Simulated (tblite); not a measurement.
# C2H6B2 (SMILES CC1BB1) at GFN1-xTB

What is the energy change on altering one bond length of C2H6B2 at GFN1-xTB? The job is set up through a Python script.

The results are computed with tblite 0.8.0.

16 further runs of the same task are left out: 16 set aside as unsound or not needed.

### Step 1. The system as given

C2H6B2 has 10 atoms, charge 0, and is taken as a singlet. As SMILES, `CC1BB1`. Geometry: relaxed at GFN2-xTB.

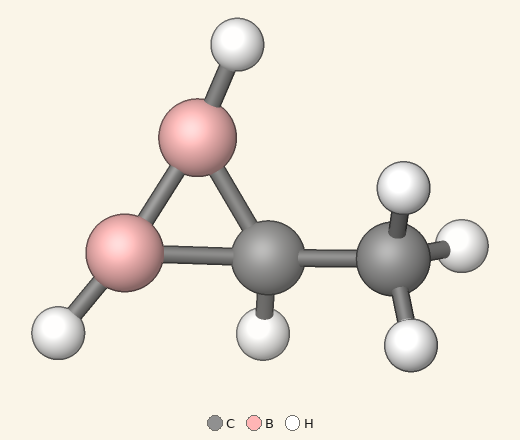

The structure, seen from a chosen angle (carbon grey, boron pink, hydrogen white).

### Step 2. Energy and gradient at GFN1-xTB

Input file calc.py:

```python
import json
import numpy as np
from tblite.interface import Calculator

symbols = ["C", "C", "B", "B", "H", "H", "H", "H", "H", "H"]
numbers = np.array([6, 6, 5, 5, 1, 1, 1, 1, 1, 1])
positions = np.array([  # bohr
    [-1.901102, 1.513690, -0.228600],
    [-0.041820, -0.662632, -0.325883],
    [1.723884, -0.992900, 1.984326],
    [2.849934, -1.573480, -0.597834],
    [-2.118440, 2.361534, -2.097275],
    [-3.760631, 0.861715, 0.379986],
    [-1.273033, 2.972879, 1.073667],
    [-0.742095, -1.997686, -1.735713],
    [1.513293, 0.018954, 3.920917],
    [3.749991, -2.502073, -2.373572],
])

calculator = Calculator("GFN1-xTB", numbers, positions, charge=0, uhf=0)
calculator.set("accuracy", 0.1)
calculator.add("spin-polarization", 1.0)
res = calculator.singlepoint()

print(f"Total energy: {res.get('energy') * 627.5095:.8f} kcal/mol")
eps = np.atleast_2d(res.get("orbital-energies")) * 27.211386
occ = np.atleast_2d(res.get("orbital-occupations"))
filled = occ.sum(axis=0) if eps.shape[0] == 1 else occ[0]
homo = np.nonzero(filled > 0.5)[0].max()
print("  MO   occupation   energy/eV")
for i in range(max(0, homo - 4), min(eps.shape[1], homo + 5)):
    print(f"{i + 1:4d} {filled[i]:10.4f} {eps[0, i]:12.4f}")
mu = res.get("dipole") * 2.541746
print(f"Dipole moment: {np.linalg.norm(mu):.4f} D, components " + " ".join(f"{c:.4f}" for c in mu))
q = res.get("charges")
g = res.get("gradient")
print("atom     charge      dE/dx        dE/dy        dE/dz   (Eh/bohr)")
for i, s in enumerate(symbols):
    print(f"{s:<2}{i + 1:<3} {q[i]:9.4f} {g[i, 0]:12.7f} {g[i, 1]:12.7f} {g[i, 2]:12.7f}")
print(f"gradient norm {np.linalg.norm(g):.6f} Eh/bohr")
out = {k: np.asarray(res.get(k)).tolist() for k in ("energy", "gradient", "charges", "dipole", "orbital-energies", "orbital-occupations")}
out.update(symbols=symbols, positions=(positions * 0.529177210903).tolist())
json.dump(out, open("results.json", "w"))
```

Run with:

```console
$ python calc.py
```

The program printed:

```text
------------------------------------------------------------
  cycle        total energy    energy error   density error
------------------------------------------------------------
      1     -10.16858506233  -1.0337927E+01   4.3424879E-01
      2     -10.17000550343  -1.4204411E-03   2.5939435E-01
      3     -10.17003968515  -3.4181720E-05   6.4350040E-03
      4     -10.17013453982  -9.4854666E-05   2.6226267E-03
      5     -10.17014204862  -7.5088006E-06   6.4088515E-04
      6     -10.17014249295  -4.4432771E-07   6.7417417E-05
      7     -10.17014249782  -4.8675250E-09   1.4184861E-05
      8     -10.17014249822  -4.0044235E-10   1.8873710E-06
------------------------------------------------------------

 total:                                   0.008 sec
Total energy: -6381.86103398 kcal/mol
  MO   occupation   energy/eV
   6     1.0000     -13.8998
   7     1.0000     -13.2413
   8     1.0000     -12.8559
   9     1.0000     -11.1378
  10     1.0000     -10.8683
  11     0.0000      -8.0037
  12     0.0000      -4.7592
  13     0.0000      -3.5556
  14     0.0000      -2.5512
Dipole moment: 1.7184 D, components -1.3301 0.2402 -1.0611
atom     charge      dE/dx        dE/dy        dE/dz   (Eh/bohr)
C 1     -0.0613    0.0038702   -0.0021879    0.0002118
C 2     -0.1106    0.0117099   -0.0041249    0.0035957
B 3      0.0369   -0.0015748    0.0080892    0.0019876
B 4      0.1014   -0.0100602   -0.0037557   -0.0069511
H 5      0.0304   -0.0008154    0.0006054    0.0008451
H 6      0.0328    0.0006370    0.0009172   -0.0003328
H 7      0.0302   -0.0008320   -0.0011239   -0.0013789
H 8      0.0608   -0.0000162    0.0010357    0.0013513
H 9     -0.0583   -0.0023787   -0.0033230   -0.0024302
H 10    -0.0623   -0.0005398    0.0038680    0.0031015
gradient norm 0.021902 Eh/bohr
```

It took 0.25 s on 1 thread of Intel Xeon at 2.70GHz, shared host.

### Step 3. The distorted shape, same level

Input file molecule.xyz:

```xyz
10
start geometry
C     -1.077451     0.874706     0.019958
C     -0.093561    -0.276954    -0.031522
B      0.840809    -0.451724     1.190988
B      1.436689    -0.758954    -0.175432
H     -1.192461     1.323366    -0.968902
H     -2.061471     0.529696     0.342008
H     -0.745091     1.646876     0.709088
H     -0.464131    -0.983434    -0.777572
H      0.729369     0.083726     2.215788
H      1.984410    -1.324040    -1.256040
```

Input file script.py:

```python
import json
import numpy as np
from tblite.interface import Calculator
from tblite.interface import symbols_to_numbers

symbols = list(map(str, np.loadtxt("molecule.xyz", skiprows=2, usecols=0, dtype=str, ndmin=1)))
numbers = np.array(symbols_to_numbers(symbols))
positions = np.loadtxt("molecule.xyz", skiprows=2, usecols=(1, 2, 3), ndmin=2) / 0.5291772

calc = Calculator("GFN1-xTB", numbers, positions, charge=0, uhf=0)
calc.set("verbosity", 0)
calc.set("accuracy", 0.1)
calc.add("spin-polarization", 1.0)
sp = calc.singlepoint()

print(f"Total energy: {sp.get('energy') * 27.211386:.8f} eV")
eps = np.atleast_2d(sp.get("orbital-energies")) * 27.211386
occ = np.atleast_2d(sp.get("orbital-occupations"))
filled = occ.sum(axis=0) if eps.shape[0] == 1 else occ[0]
homo = np.nonzero(filled > 0.5)[0].max()
print(f"HOMO {eps[0, homo]:.4f} eV")
if homo + 1 < eps.shape[1]:
    print(f"LUMO {eps[0, homo + 1]:.4f} eV, gap {eps[0, homo + 1] - eps[0, homo]:.4f} eV")
mu = sp.get("dipole") * 2.541746
print(f"|mu|: {np.linalg.norm(mu):.4f} D, components " + " ".join(f"{c:.4f}" for c in mu))
q = sp.get("charges")
g = sp.get("gradient")
print("atom     charge      dE/dx        dE/dy        dE/dz   (Eh/bohr)")
for i, s in enumerate(symbols):
    print(f"{s:<2}{i + 1:<3} {q[i]:9.4f} {g[i, 0]:12.7f} {g[i, 1]:12.7f} {g[i, 2]:12.7f}")
print(f"gradient norm {np.linalg.norm(g):.6f} Eh/bohr")
out = {k: np.asarray(sp.get(k)).tolist() for k in ("energy", "gradient", "charges", "dipole", "orbital-energies", "orbital-occupations")}
out.update(symbols=symbols, positions=(positions * 0.529177210903).tolist())
json.dump(out, open("results.json", "w"))
```

Run with:

```console
$ python script.py
```

The program printed:

```text
Total energy: -276.50632217 eV
HOMO -10.9295 eV
LUMO -8.0470 eV, gap 2.8825 eV
|mu|: 1.7421 D, components -1.4823 0.3582 -0.8423
atom     charge      dE/dx        dE/dy        dE/dz   (Eh/bohr)
C 1     -0.0617    0.0039733   -0.0023679    0.0005849
C 2     -0.1098    0.0103600   -0.0038043    0.0043967
B 3      0.0446   -0.0009086    0.0092078    0.0026786
B 4      0.1048   -0.0302862    0.0175796    0.0343192
H 5      0.0315   -0.0007925    0.0006057    0.0007880
H 6      0.0334    0.0005931    0.0009704   -0.0003123
H 7      0.0304   -0.0008640   -0.0010876   -0.0013803
H 8      0.0623   -0.0003040    0.0012730    0.0010437
H 9     -0.0561   -0.0033227   -0.0034521   -0.0023593
H 10    -0.0794    0.0215517   -0.0189246   -0.0397591
gradient norm 0.071424 Eh/bohr
```

It took 0.18 s on 1 thread of Intel Xeon at 2.70GHz, shared host.

### Step 4. Outcome

Level: GFN1-xTB.

| quantity | value |
| --- | --- |
| first shape: total energy | -10.17014 Eh |
| first shape: dipole moment | 1.72 D |
| first shape: HOMO energy | -10.87 eV |
| first shape: LUMO energy | -8.00 eV |
| first shape: HOMO–LUMO gap | 2.86 eV |
| first shape: largest force on an atom | 0.665 eV/Å |
| distorted shape: total energy | -10.16142 Eh |
| distorted shape: dipole moment | 1.74 D |
| distorted shape: HOMO energy | -10.93 eV |
| distorted shape: LUMO energy | -8.05 eV |
| distorted shape: HOMO–LUMO gap | 2.88 eV |
| distorted shape: largest force on an atom | 2.521 eV/Å |
| energy change with the B4–H10 bond stretched from 1.162 to 1.337 Å | 0.237 eV |

**Reading.** With the B4–H10 bond stretched from 1.162 to 1.337 Å the energy rises by 0.24 eV (5.5 kcal/mol). The first shape isn't relaxed at this level, so the change isn't measured from a minimum. The largest force (first shape) is 0.66 eV/Å: the shape isn't a stationary point for this species at this level. Mulliken charges (first shape) run from -0.11 on C2 to +0.10 on B4. Mulliken charges (distorted shape) run from -0.11 on C2 to +0.10 on B4.
